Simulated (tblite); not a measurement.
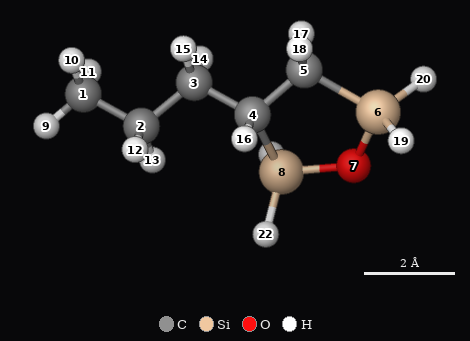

**Figure 1.** The structure (ball-and-stick view, seen at a tilt; atoms are numbered from 1 in the order of the input). Bond lengths as drawn: C–C 1.52 to 1.54 Å, C–H 1.09 to 1.10 Å, C–Si 1.91 to 1.92 Å, H–Si 1.46 Å and O–Si 1.64 Å.

## Frequency calculation of C₅H₁₄OSi₂

- system: C₅H₁₄OSi₂
- method: GFN2-xTB harmonic vibrations, gas phase (tblite 0.8.0)

It belongs to a series of runs on one base structure; here: constitutional isomer.

Input file:
```
{"job": {"kind": "ir", "xc": "GFN2-xTB", "basis": "xTB"}, "charge": 0, "multiplicity": 1}
C     -3.275792     0.270266     0.479435
C     -1.992051    -0.234121    -0.169096
C     -0.760934     0.082208     0.674429
C      0.527382    -0.409846     0.017212
C      1.752223    -0.200143     0.929108
Si     3.303729    -0.165431    -0.178454
O      2.588079     0.288633    -1.583131
Si     0.955544     0.385147    -1.671594
H     -4.139145     0.022688    -0.134000
H     -3.410900    -0.181292     1.460063
H     -3.240952     1.350490     0.602821
H     -2.059873    -1.314593    -0.315975
H     -1.874839     0.224302    -1.154164
H     -0.701374     1.163099     0.828406
H     -0.873971    -0.382724     1.659354
H      0.420956    -1.490103    -0.145174
H      1.652887     0.764741     1.433293
H      1.780474    -0.954596     1.716149
H      3.905691    -1.476271    -0.404876
H      4.262876     0.881087     0.152492
H      0.606524     1.800310    -1.765784
H      0.563055    -0.404465    -2.832145
```

The first line tells a small driver script what to run in tblite; the rest is the geometry in Å.

Machine: 1 CPU thread, shared host.

Command:
```bash
OMP_NUM_THREADS=1 python <driver script> task.json out
```

Log:
```
mode    cm-1     km/mol
  1      59.8      0.26
  2      80.4      0.05
  3      96.9      0.28
  4     123.7      5.31
  5     159.3      0.06
  6     232.3      0.01
  7     269.3      0.52
  8     292.9      3.69
  9     354.2      6.26
 10     369.8      1.83
 11     452.6      8.29
 12     498.8      4.86
 13     513.8     56.90
 14     574.8      8.87
 15     594.1    109.33
 16     636.1     38.06
 17     648.6    100.43
 18     661.0     58.27
 19     747.2    120.27
 20     770.7    165.80
 21     776.2    344.25
 22     784.7    163.86
 23     802.2    111.65
 24     817.1    219.08
 25     908.8      2.11
 26     935.4    315.88
 27     945.8      5.51
 28    1030.4     14.25
 29    1053.8      0.57
 30    1081.3     22.81
 31    1096.6      0.24
 32    1121.8      9.46
 33    1131.5      4.19
 34    1219.1      3.02
 35    1233.2      3.15
 36    1270.3      0.57
 37    1287.1      1.96
 38    1298.3      0.25
 39    1322.2      0.24
 40    1368.5      0.22
 41    1414.5      0.97
 42    1489.5      1.79
 43    1499.4      0.89
 44    1504.1      0.51
 45    1504.7      2.38
 46    1507.8      1.21
 47    2273.7      0.12
 48    2281.6    757.59
 49    2304.6    247.97
 50    2310.7    269.36
 51    2897.0     44.67
 52    2934.5     31.41
 53    2950.4     41.97
 54    2959.9     29.99
 55    2964.7     87.84
 56    2978.6     54.80
 57    2981.5     45.22
 58    3029.6     54.26
 59    3031.8     55.32
 60    3037.2     31.39
```

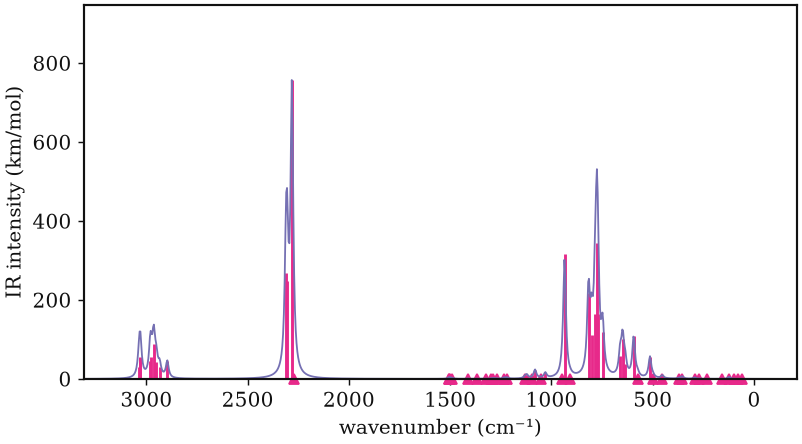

**Figure 2.** Harmonic infrared spectrum, unscaled: sticks (degenerate modes added up, dark ones marked on the axis) with a Lorentzian envelope of 16 cm⁻¹ full width, scaled to the tallest stick. 60 modes from 60 to 3037 cm⁻¹, none imaginary. The strongest line is at 2282 cm⁻¹ (758 km/mol).

Key numbers:

| quantity | value |
| --- | --- |
| outcome | converged |
| total energy | −693.1222 eV |
| zero-point energy | 110.7580 kcal/mol |
| wall time | 1.8 s |
| peak memory | 0.18 GiB |

Hardware: one thread of Arm Neoverse N1. The machine was shared with other jobs.
